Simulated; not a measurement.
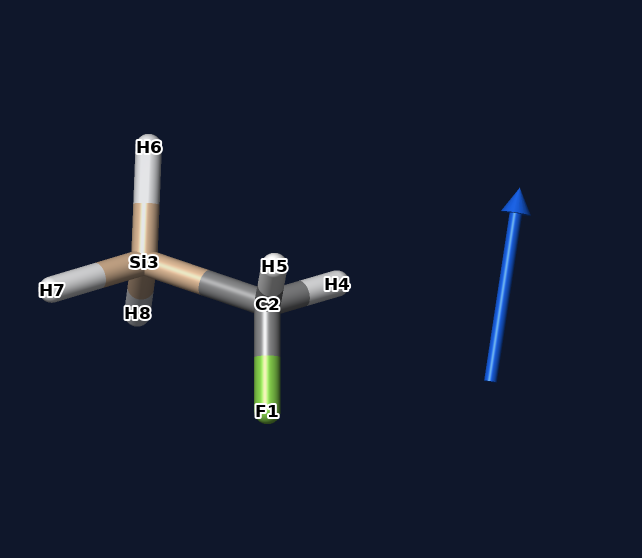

The arrow beside the molecule shows the direction of the dipole moment, from the negative to the positive end (its length means nothing). Computed geometry: PBE0-D4/def2-TZVP optimisation. No frequency run is at hand to confirm it as a minimum. Properties computed with RKS PBE0-D4/def2-TZVP.

Q: Estimate the dipole moment.

A: 1.57 D; it points from the side of F1 to the side of H6 (the outermost atoms at the two ends).

Run time: the PBE0-D4/def2-TZVP relaxation behind this (8 atoms in its input) took 11 s of wall time on 2 threads of Arm Neoverse V1. The host was shared with other jobs. The program was a development build.
